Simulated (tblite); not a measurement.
N₂: geometry relaxation

N₂ (nitrogen molecule), SMILES N#N, computed with GFN2-xTB geometry optimisation, gas phase (tblite 0.8.0).

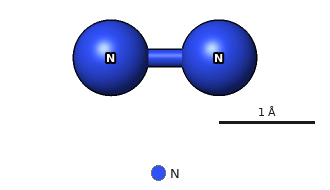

*The input geometry (ball-and-stick view, seen on its broad side).*

Bond lengths as drawn: N–N 1.14 Å.

### Input file
```
{"job": {"kind": "relax", "xc": "GFN2-xTB", "basis": "xTB"}, "charge": 0, "multiplicity": 1}
N      0.571200    -0.006100    -0.005300
N     -0.565700     0.008700    -0.023000
```

The first line tells a small driver script what to run in tblite; the rest is the geometry in Å.

Hardware: 1 CPU thread, shared host.

Launched with:
```bash
OMP_NUM_THREADS=1 python <driver script> task.json out
```

### Log
```
step      E/eV     max force
  0    -156.73901    5.161
  1    -155.65069   25.253
  2    -156.83023    2.030
  3    -156.84288    0.732
  4    -156.84467    0.040
  5    -156.84467    0.001
```

### Trajectory as extended XYZ (Å, eV, eV/Å), 6 frames, from step=0 to step=5
```
2
Properties=species:S:1:pos:R:3:forces:R:3 step=0 energy=-156.73901
N     0.5712   -0.0061   -0.0053   -5.1600   0.0670  -0.0800
N    -0.5657    0.0087   -0.0230    5.1600  -0.0670   0.0800
2
Properties=species:S:1:pos:R:3:forces:R:3 step=1 energy=-155.65069
N     0.4975   -0.0052   -0.0064   25.2480  -0.3280   0.3940
N    -0.4920    0.0077   -0.0219  -25.2480   0.3280  -0.3940
2
Properties=species:S:1:pos:R:3:forces:R:3 step=2 energy=-156.83023
N     0.5587   -0.0060   -0.0055   -2.0300   0.0260  -0.0320
N    -0.5532    0.0085   -0.0228    2.0300  -0.0260   0.0320
2
Properties=species:S:1:pos:R:3:forces:R:3 step=3 energy=-156.84288
N     0.5542   -0.0059   -0.0055   -0.7320   0.0100  -0.0110
N    -0.5487    0.0084   -0.0227    0.7320  -0.0100   0.0110
2
Properties=species:S:1:pos:R:3:forces:R:3 step=4 energy=-156.84467
N     0.5516   -0.0059   -0.0056    0.0400  -0.0010   0.0010
N    -0.5461    0.0084   -0.0227   -0.0400   0.0010  -0.0010
2
Properties=species:S:1:pos:R:3:forces:R:3 step=5 energy=-156.84467
N     0.5518   -0.0059   -0.0056   -0.0010   0.0000   0.0000
N    -0.5462    0.0084   -0.0227    0.0010   0.0000   0.0000
```

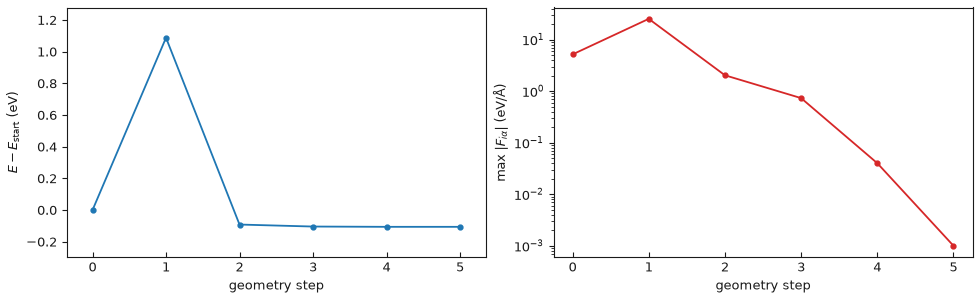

*Progress of the relaxation, step by step (steps are counted from 0).*

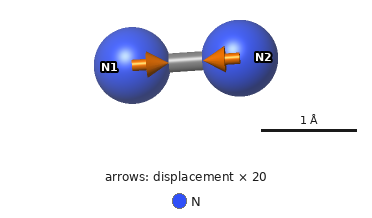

*The starting structure with the displacements as orange arrows, magnified 20 times (ball-and-stick view, seen at a tilt). The two geometries are laid on each other by the best rigid fit.*

The energy falls by 0.106 eV in 5 geometry steps. The largest force component goes from 5.2 to 0.001 eV/Å. The largest moves after the best rigid fit, 0.019 Å, are those of N1 and N2. Among the contacts that change: N1–N2 1.137 → 1.098 Å. (Atoms are counted from 1 in the order of the input.)

### Key numbers

- outcome: converged
- total energy: −156.8447 eV
- peak memory: 0.19 GiB

Time and hardware: the GFN2-xTB geometry optimisation behind this (2 atoms in its input) took 0.01 s (wall time) on one thread of Arm Neoverse V1. The machine was shared with other jobs, which can slow a run.
